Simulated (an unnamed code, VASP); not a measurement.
## Ga12Sb5As7 (generalised stacking fault on (111) (shuffle set) of a GaAs-GaSb solid solution): VASP beside the unnamed code

Aim: how closely do two programs agree when they are given the same cell, functional and k mesh? The structure shown is the end of the unnamed-code relaxation below.

Method: plane waves, with VASP 6.6.1 beside it; single point at PBE, in the unnamed code.

### Step 1. Starting point

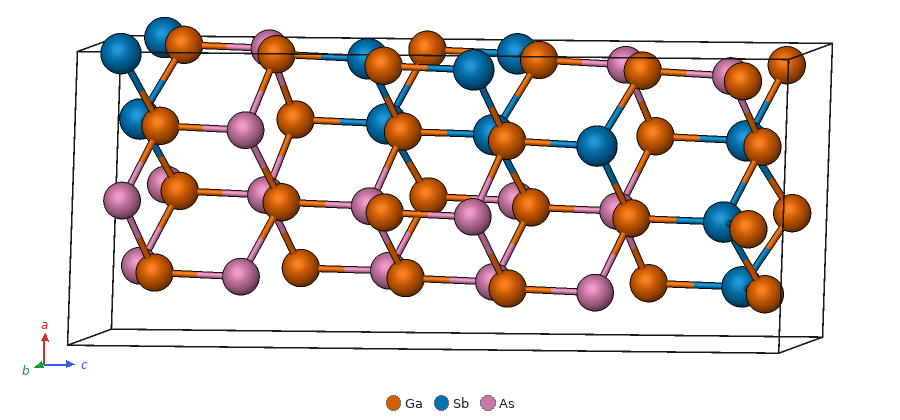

Start, viewed from the side, with the c axis across the page; gallium orange, antimony blue, arsenic pink. Some periodic images of atoms are drawn too.

The cell holds 48 atoms: 24 Ga, 10 Sb and 14 As. Its edges and angles: a = 8.267 Å, b = 7.159 Å, c = 20.260 Å, α = 90.0°, β = 88.1°, γ = 90.0°. It derives from GaAs. As first built, before any earlier steps moved the atoms: zinc-blende GaAs (a = 5.8453 A), cell with z along [111], 2 x 1 x 2 periods; the third cell vector is tilted by 0.167 of 1/2[1-10] and lengthened by 0 A, so the cell holds one fault (shuffle set); displaced by a Gaussian of 0.01 A; 10 of 24 As sites given to Sb at random (lattice constant by Vegard's rule between GaAs and GaSb). The structure's axis is c.

### Step 2. The unnamed code: relaxation, PBE

The unnamed code runs on its default PAW (the set named soft_2) files.

This run makes the geometry at which the two programs are then compared.

Input file input.yaml:

```yaml
crystal:
  lattice:
    - [8.2665, 0.0, 0.0]
    - [0.0, 7.159, 0.0]
    - [0.68885, 0.0, 20.24871]
  atoms:
    - { symbol: Ga, position: [0.6736, 0.49949, 0.93768] }
    - { symbol: Sb, position: [0.74425, 0.4992, 0.06321] }
    - { symbol: Ga, position: [0.74126, 0.83, 0.10396] }
    - { symbol: As, position: [0.72961, 0.83388, 0.2295] }
    - { symbol: Ga, position: [0.17283, 0.49954, 0.93758] }
    - { symbol: As, position: [0.24559, 0.4992, 0.06177] }
    - { symbol: Ga, position: [0.24159, 0.82928, 0.10454] }
    - { symbol: As, position: [0.2309, 0.834, 0.22878] }
    - { symbol: Ga, position: [0.42169, 0.99956, 0.93837] }
    - { symbol: As, position: [0.49521, 0.99925, 0.06255] }
    - { symbol: Ga, position: [0.49246, 0.33332, 0.10376] }
    - { symbol: As, position: [0.48183, 0.3356, 0.22934] }
    - { symbol: Ga, position: [0.47626, 0.66593, 0.2709] }
    - { symbol: As, position: [0.46642, 0.66478, 0.39516] }
    - { symbol: Ga, position: [0.72926, 0.16793, 0.27045] }
    - { symbol: Sb, position: [0.71816, 0.16633, 0.39564] }
    - { symbol: Ga, position: [0.71117, 0.49978, 0.43723] }
    - { symbol: Sb, position: [0.7045, 0.49925, 0.56253] }
    - { symbol: Ga, position: [0.70281, 0.83457, 0.6035] }
    - { symbol: Sb, position: [0.68855, 0.83417, 0.7283] }
    - { symbol: Ga, position: [0.92398, 0.99944, 0.93813] }
    - { symbol: Sb, position: [0.99471, 0.00078, 0.06254] }
    - { symbol: Ga, position: [0.98984, 0.33452, 0.10452] }
    - { symbol: As, position: [0.98095, 0.33382, 0.22945] }
    - { symbol: Ga, position: [0.97912, 0.6683, 0.26992] }
    - { symbol: Sb, position: [0.96695, 0.66748, 0.3962] }
    - { symbol: Ga, position: [0.22456, 0.16454, 0.27121] }
    - { symbol: As, position: [0.21899, 0.16734, 0.3957] }
    - { symbol: Ga, position: [0.21363, 0.5001, 0.43672] }
    - { symbol: As, position: [0.20382, 0.50078, 0.56304] }
    - { symbol: Ga, position: [0.20065, 0.8358, 0.60407] }
    - { symbol: As, position: [0.1896, 0.83168, 0.72965] }
    - { symbol: Ga, position: [0.46401, 0.99942, 0.43695] }
    - { symbol: As, position: [0.4525, 0.00019, 0.56227] }
    - { symbol: Ga, position: [0.44942, 0.33277, 0.604] }
    - { symbol: As, position: [0.43962, 0.33311, 0.72967] }
    - { symbol: Ga, position: [0.43412, 0.66692, 0.77153] }
    - { symbol: Sb, position: [0.42558, 0.66746, 0.89552] }
    - { symbol: Ga, position: [0.68662, 0.16802, 0.77052] }
    - { symbol: Sb, position: [0.67455, 0.16664, 0.89623] }
    - { symbol: Ga, position: [0.96264, 0.99782, 0.43705] }
    - { symbol: Sb, position: [0.95245, 0.0022, 0.56253] }
    - { symbol: Ga, position: [0.95169, 0.33333, 0.60397] }
    - { symbol: As, position: [0.93824, 0.33141, 0.72925] }
    - { symbol: Ga, position: [0.938, 0.66722, 0.77169] }
    - { symbol: As, position: [0.92299, 0.66543, 0.89609] }
    - { symbol: Ga, position: [0.18542, 0.16662, 0.77061] }
    - { symbol: Sb, position: [0.17711, 0.16416, 0.8957] }
kpoints:
  mp_grid: { grid: [2, 2, 1] }
hamiltonian:
  xc: pbe
scf:
  occupations: { method: fermi_dirac, width: 0.025 }
output:
  forces: true
relax:
  f_tol: 0.04
  max_steps: 150
  constraints:
    - { sites: [0, 1, 2, 3, 4, 5, 6, 7, 8, 9, 10, 11, 12, 13, 14, 15, 16, 17, 18, 19, 20, 21, 22, 23, 24, 25, 26, 27, 28, 29, 30, 31, 32, 33, 34, 35, 36, 37, 38, 39, 40, 41, 42, 43, 44, 45, 46, 47], fix: xy }
```

Launch:

```bash
> dft run input.yaml --threads 4 --pin off --max-ram 8192MiB --backend cpu --events-out ev --progress --plain --runs-dir out
```

Numbers of over 12 decimals in the logs are rounded to 6 here.

Output:

```text
Engine: dft, aarch64-unknown-linux-gnu
Pseudopotentials: kind: paw
Pseudopotential: Ga, paw, valence charge 13, recommended cutoff 420 eV (normal), Ga.paw
Pseudopotential: Sb, paw, valence charge 15, recommended cutoff 420 eV (normal), Sb.paw
Pseudopotential: As, paw, valence charge 15, recommended cutoff 420 eV (normal), As.paw
Functional definition: PBE
  parameter kappa = 0.804
  parameter beta = 0.066725
  exchange = pbe_x(kappa = kappa, mu = beta*pi^2/3)
  correlation = pbe_c(beta = beta)
Crystal: 48 atoms, lattice volume = 1198.316 Å³
Basis set: ecut = 420 eV, 23373 PW (Γ), exchange–correlation on 120×96×288 points (8 copies of the dense FFT grid, shifted against one another)
Bands: 404, of which v1, the nominal top of the filled ones, is band 336 counted from 1 (335 counted from 0)
Symmetry: 1 space group operations
Space group: P1 (ITA 1), of the structure as read, at distance tolerance 1.1e-4 Å
k-points: 4
Non-local potential: Ga, projectors of the file, l = 0: 2, l = 1: 2, l = 2: 3, l = 3: 1
Non-local potential: Sb, projectors of the file, l = 0: 2, l = 1: 2, l = 2: 2, l = 3: 2
Non-local potential: As, projectors of the file, l = 0: 2, l = 1: 2, l = 2: 3, l = 3: 1
PAW form: soft (Blöchl's): semilocal exchange-correlation on the pseudo side does not see the compensation charge
PAW one-centre angular grid: Ga, 590 points (default); XC on 64 Gauss nodes
PAW one-centre angular grid: Sb, 590 points (default); XC on 64 Gauss nodes
PAW one-centre angular grid: As, 590 points (default); XC on 64 Gauss nodes
Initial density: superposition of atomic densities (neutral atoms: chi_scale 0, normalization atom), corrected by the library's trained network
Initial wavefunctions: pseudopotential atomic-orbital guess
Functional: x = pbe(κ = 0.804, μ = 0.219515), c = pbe(β = 0.066725)
SCF iter   1: F=—  HF=-223631.115424 eV  |F-HF|=—  |Δ(HF+E_count)|=         —  Δρ=1.61e-3  dr2=5.34e-2  ethr=1.77e-3  ⟨swp⟩=6.0  Hψ=5862  notcnv=0  defer=5
preconditioner: auto → LDOS  [insulator: Δε(μ)=0.082 eV  Ē_g=14.130 eV  σ=0.025 eV  W_gap=0.68  n_scr=306 (ndim 8)  ℏωp=22.3 eV  f_vac=0.086  D(μ)=5.44/eV (n_scr^D=12)  ε∞_Penn≈3.5  β→1.0]
SCF iter   2: F=—  HF=-223631.085294 eV  |F-HF|=—  |Δ(HF+E_count)|=   3.01e-2  Δρ=1.28e-3  dr2=3.82e-2  ethr=7.95e-6  ⟨swp⟩=2.0  Hψ=2950  notcnv=0  defer=243
SCF iter   3: F=—  HF=-223631.073455 eV  |F-HF|=—  |Δ(HF+E_count)|=   1.18e-2  Δρ=3.08e-4  dr2=3.02e-3  ethr=5.69e-6  ⟨swp⟩=2.2  Hψ=2435  notcnv=0  defer=243
SCF iter   4: F=—  HF=-223631.072523 eV  |F-HF|=—  |Δ(HF+E_count)|=   9.32e-4  Δρ=6.00e-5  dr2=6.62e-5  ethr=4.49e-7  ⟨swp⟩=2.0  Hψ=2466  notcnv=0  defer=243
iter 5 did not close the SCF: its close was put off for the readings that it lacked (scf_convergence_deferred on its scf_iter line)
SCF iter   5: F=-223631.072539 eV  HF=-223631.072548 eV  |F-HF|=8.73e-6  |Δ(HF+E_count)|=   2.47e-5  Δρ=2.75e-5  dr2=1.68e-5  ethr=9.85e-9  ⟨swp⟩=2.0  Hψ=2438  notcnv=0  defer=243
SCF iter   6: F=-223631.072548 eV  HF=-223631.072550 eV  |F-HF|=1.37e-6  |Δ(HF+E_count)|=   2.23e-6  Δρ=8.18e-6  dr2=1.84e-6  ethr=2.50e-9  ⟨swp⟩=2.0  Hψ=5369  notcnv=0
SCF 1 converged in 6 iterations: F = -223631.072548 eV  dr2 = 1.84e-6
  greatest PAW one-centre occupation: 0.999 electrons in one spin orbital (limit 2), on the As atom at site 9 (counted from 0), in its partial waves of l = 2
relax step   1: F+E_penalty+E_count = -223631.07254847 eV  Δ(F+E_penalty+E_count) = +0.000e0 eV  max|allowed force component| = 1.368e0 eV/Å  Δτ_max = 0.0000 Å  (6 SCF iters, dr2 threshold 4.00e-5 eV, accepted)
[...]
relax step   3: F+E_penalty+E_count = -223632.09996681 eV  Δ(F+E_penalty+E_count) = -7.292e-2 eV  max|allowed force component| = 4.052e-2 eV/Å  Δτ_max = 0.0723 Å  (6 SCF iters, dr2 threshold 5.32e-6 eV, accepted)
[...]
relax step   4: F+E_penalty+E_count = -223632.10061019 eV  Δ(F+E_penalty+E_count) = -6.434e-4 eV  max|allowed force component| = 3.300e-3 eV/Å  Δτ_max = 0.0078 Å  (5 SCF iters, accepted)
SCF converged after 5 iterations
Free energy (F): -223632.100610 eV
Harris-Foulkes:  -223632.100610 eV  (|F-HF|=1.44e-8)
Internal energy: -223632.089098 eV  (E = F + TS)
E sigma→0 (E₀):  -223632.094854 eV
Entropy (-TS):   -0.011512 eV (-0.240 meV/atom)
Fermi energy:    8.152555 eV
--- Per-component energies (eV) ---
  E_band       = -6958.887875
  E_kinetic    = 6305.815398
  E_local      = -94201.478904  (includes V_loc(G=0)·N_el)
  E_nonlocal   = 4431.982855
  E_hartree    = 45776.276896
  E_xc         = -4153.076679
  E_vxc        = -3466.109917  (∫ρ·V_xc dr)
  E_paw        = -119186.982429  (= ΣΔE_a)
  E_vpaw       = -11581.647940  (= ΣTr[D̂ρ^β])
  E_aug_tail   = -0.002632  (compensation charges beyond the density's cutoff)
  E_ewald      = -62604.623604
  E_smearing   = -0.011512  (= −TS)
  E_closure    = 0.000000  (closes the sum)
  Σ components = -223632.100610   (vs F -223632.100610, Δ=0.00e0)
--- Forces (eV/Å), atoms counted from 1 ---
  atom   1  Ga     0.69408458     0.28877020    -0.00111005
  atom   2  Sb    -0.31887253     0.12728305     0.00131049
  atom   3  Ga    -0.50772490     0.31439038     0.00141603
  atom   4  As    -0.28787450    -0.13911569     0.00100410
  atom   5  Ga    -0.38637812     0.10697141    -0.00155003
  atom   6  As    -0.49377772    -0.02116396     0.00218460
  atom   7  Ga     0.71883587    -0.29707521     0.00124258
  atom   8  As     0.24578762     0.11359761     0.00008242
  atom   9  Ga     0.33356678    -0.01543522    -0.00119881
  atom  10  As    -0.52290275     0.08797400    -0.00068275
  atom  11  Ga    -0.66849350    -0.44925277     0.00045446
  atom  12  As    -0.49330787     0.00345808    -0.00012222
  atom  13  Ga     0.00191311     0.03719079     0.00329852
  atom  14  As    -0.32233334     0.22836089    -0.00115837
  atom  15  Ga    -0.13436099    -0.07318689     0.00025264
  atom  16  Sb    -0.48567841    -0.09512023    -0.00134704
  atom  17  Ga    -0.49198457     0.30628161    -0.00112952
  atom  18  Sb     0.04222125    -0.27905843     0.00045998
  atom  19  Ga    -1.10725275     0.24721161     0.00087867
  atom  20  Sb     0.44213447    -0.28773544    -0.00108913
  atom  21  Ga    -0.16164395    -0.94856230    -0.00061563
  atom  22  Sb    -0.23696881    -0.03198739    -0.00101118
  atom  23  Ga     0.95027028     0.20726571     0.00224018
  atom  24  As     0.23084386     0.01127453     0.00087660
[...]
atom  41  Ga     0.88551405     0.65434333    -0.00083260
  atom  42  Sb     0.64120484     0.34976245     0.00113805
  atom  43  Ga     0.55094639     0.45321773     0.00005602
  atom  44  As     0.15985172     0.48284811    -0.00123949
  atom  45  Ga     0.55068655    -0.35794828     0.00081987
  atom  46  As     0.60271244     0.11144405    -0.00106697
  atom  47  Ga     0.25244173    -0.13313839    -0.00207754
  atom  48  Sb     0.58410748     0.41847020     0.00218523
  max |Σ_I F_I| component: 5.61e-5 eV/Å
--- Relaxed structure (4 steps of the walk, 4 accepted, 0 SCFs on fresh bases) ---
  F+E_penalty+E_count = -223632.10061019 eV   max|allowed force component| = 3.300e-3 eV/Å
  atoms:
    - { symbol: Ga, position: [0.673669, 0.499490, 0.936854] }
    - { symbol: Sb, position: [0.744474, 0.4992, 0.060523] }
    - { symbol: Ga, position: [0.740768, 0.830000, 0.109861] }
    - { symbol: As, position: [0.729578, 0.833880, 0.229888] }
    - { symbol: Ga, position: [0.172017, 0.49954, 0.947333] }
    - { symbol: As, position: [0.245121, 0.4992, 0.067393] }
    - { symbol: Ga, position: [0.241256, 0.82928, 0.108544] }
    - { symbol: As, position: [0.230768, 0.834, 0.230359] }
    - { symbol: Ga, position: [0.420602, 0.999560, 0.951426] }
    - { symbol: As, position: [0.494611, 0.999250, 0.069737] }
    - { symbol: Ga, position: [0.491955, 0.33332, 0.109816] }
    - { symbol: As, position: [0.481668, 0.335600, 0.231288] }
    - { symbol: Ga, position: [0.476020, 0.665930, 0.273779] }
    - { symbol: As, position: [0.466202, 0.664780, 0.397780] }
    - { symbol: Ga, position: [0.730187, 0.167930, 0.259324] }
    - { symbol: Sb, position: [0.718840, 0.16633, 0.387483] }
    - { symbol: Ga, position: [0.711692, 0.499780, 0.430966] }
    - { symbol: Sb, position: [0.704848, 0.499250, 0.558352] }
    - { symbol: Ga, position: [0.703264, 0.83457, 0.598047] }
    - { symbol: Sb, position: [0.688850, 0.83417, 0.724703] }
    - { symbol: Ga, position: [0.924091, 0.999440, 0.936804] }
    - { symbol: Sb, position: [0.994804, 0.00078, 0.061411] }
    - { symbol: Ga, position: [0.989450, 0.334520, 0.109204] }
    - { symbol: As, position: [0.980968, 0.33382, 0.229237] }
    - { symbol: Ga, position: [0.979958, 0.6683, 0.259860] }
    - { symbol: Sb, position: [0.967613, 0.66748, 0.388248] }
    - { symbol: Ga, position: [0.224376, 0.164540, 0.273414] }
    - { symbol: As, position: [0.218839, 0.167340, 0.397508] }
    - { symbol: Ga, position: [0.213219, 0.5001, 0.441656] }
    - { symbol: As, position: [0.203577, 0.500780, 0.565953] }
    - { symbol: Ga, position: [0.200494, 0.835800, 0.605945] }
    - { symbol: As, position: [0.189673, 0.83168, 0.728778] }
    - { symbol: Ga, position: [0.463793, 0.999420, 0.439549] }
    - { symbol: As, position: [0.452408, 0.00019, 0.563378] }
    - { symbol: Ga, position: [0.449364, 0.33277, 0.604672] }
    - { symbol: As, position: [0.439853, 0.33311, 0.726877] }
    - { symbol: Ga, position: [0.434561, 0.666920, 0.766242] }
    - { symbol: Sb, position: [0.425530, 0.66746, 0.896118] }
    - { symbol: Ga, position: [0.686996, 0.168020, 0.766005] }
    - { symbol: Sb, position: [0.674698, 0.16664, 0.894456] }
    - { symbol: Ga, position: [0.963153, 0.997820, 0.430895] }
    - { symbol: Sb, position: [0.952825, 0.0022, 0.558025] }
    - { symbol: Ga, position: [0.951280, 0.333330, 0.608884] }
    - { symbol: As, position: [0.938124, 0.331410, 0.730648] }
    - { symbol: Ga, position: [0.937693, 0.66722, 0.775374] }
    - { symbol: As, position: [0.922725, 0.66543, 0.899268] }
    - { symbol: Ga, position: [0.186029, 0.166620, 0.763302] }
    - { symbol: Sb, position: [0.177225, 0.164160, 0.894314] }
```

Run time: 2.4 min. Hardware: 4 threads of Arm Neoverse V2, shared host; peak memory 5.3 GiB.

The column dr2 measures how far the density is from self-consistency, as an energy; F and HF (Harris–Foulkes) agree once it is small.

[end of part 1 of 2]

[Lines on the potential files, build, host, timing and source positions are cut from VASP's logs without a mark.]

[Logs are printed without paths, hosts, clocks, repeated set-up lines and the standing remarks that a program may print on its own settings, such as how far it seeks lower states.]

[Hosts, paths, dates, database ids (printed as entryN), source tags and the programs' standing remarks are cut or masked in the printed files.]
